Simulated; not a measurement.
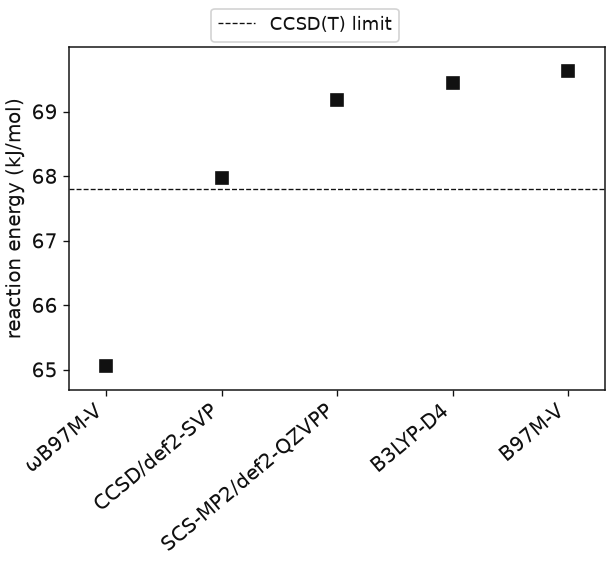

Electronic reaction energy of CH₇FOSi₂ (C[SiH2]O[SiH2]F) + NH₃ (N) → CH₇NSi (C[SiH2]N) + SiH₃OF (O[SiH2]F) (SMILES in brackets) at several levels (functionals in def2-TZVPP unless a basis is named), isolated molecules at PBE0-D4 triple-zeta geometries, minima by their frequencies, no zero-point or thermal terms. The line is frozen-core CCSD(T) at the basis limit (MP2 extrapolated from triple and quadruple zeta, plus CCSD(T) less MP2 in a smaller set). The distance of CCSD/def2-SVP and SCS-MP2/def2-QZVPP to the limit includes basis error.

### Which level comes closest to the line (CCSD(T) limit), and which misses most?

Closest CCSD/def2-SVP (68.0 kJ/mol), against 67.8 kJ/mol; farthest ωB97M-V (65.1 kJ/mol).

### What do zero-point energy and temperature add?

Zero-point change −1.1 kJ/mol; at 298.15 K and 1 bar the CCSD(T) limit plus thermal terms gives an enthalpy of reaction of 64.3 and a free energy of 64.0 kJ/mol (harmonic PBE0-D4 modes, ideal gas).

Caveats: one conformer of each flexible molecule.
